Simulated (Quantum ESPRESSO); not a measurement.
# Electron bands of BiSCl

A single layer of BiSCl with a hexagonal cell, 3.2 Å from its lowest to its highest nuclei; a = 4.067 Å in the plane. The bands below were taken from a PBE calculation by Quantum ESPRESSO (a plane-wave cutoff of 1034 eV). Dots are the computed points. Zero is the top of the valence band.

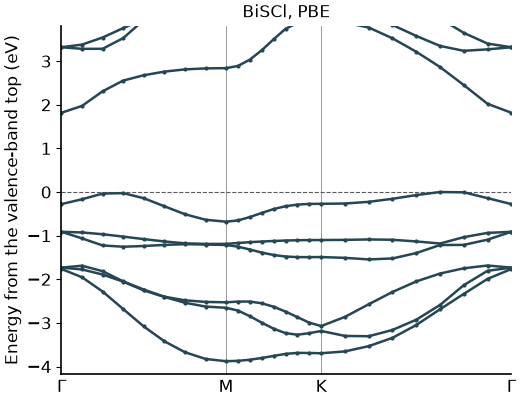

Along this path the valence-band top lies between Γ and K (about 37 % of the way from Γ) and the conduction-band bottom at Γ. The gap between them is 1.82 eV and indirect; the smallest vertical gap is 2.09 eV, at Γ. The uppermost valence band stands alone and spans 0.7 eV. A gap of 0.2 eV parts them from the next set. PBE as a rule gives too small a gap, so the measured one is probably larger. Spin–orbit coupling is left out.

| point | highest filled (eV) | lowest empty (eV) | difference (eV) |
| --- | --- | --- | --- |
| Γ | −0.28 | 1.82 | 2.09 |
| M | −0.68 | 2.84 | 3.52 |
| K | −0.27 | 3.90 | 4.17 |

Some of these levels lie outside the frame of the plot.

Wall times in the study that this comes from, which may hold more runs than are used here (Quantum ESPRESSO's pw.x, PBE, BiSCl, 3 atoms, cutoff 76 Ry), all on 4 MPI ranks of Intel Xeon 6975P-C (Granite Rapids), shared host:

| run | k-mesh | wall time |
| --- | --- | --- |
| SCF | 9×9×1 | 19 s |
| bands at fixed density | – | 11 s |

Each time is that of one step. Some steps read the files of earlier runs, which need not all be listed here.

[This study's Quantum ESPRESSO runs used version 7.5.]
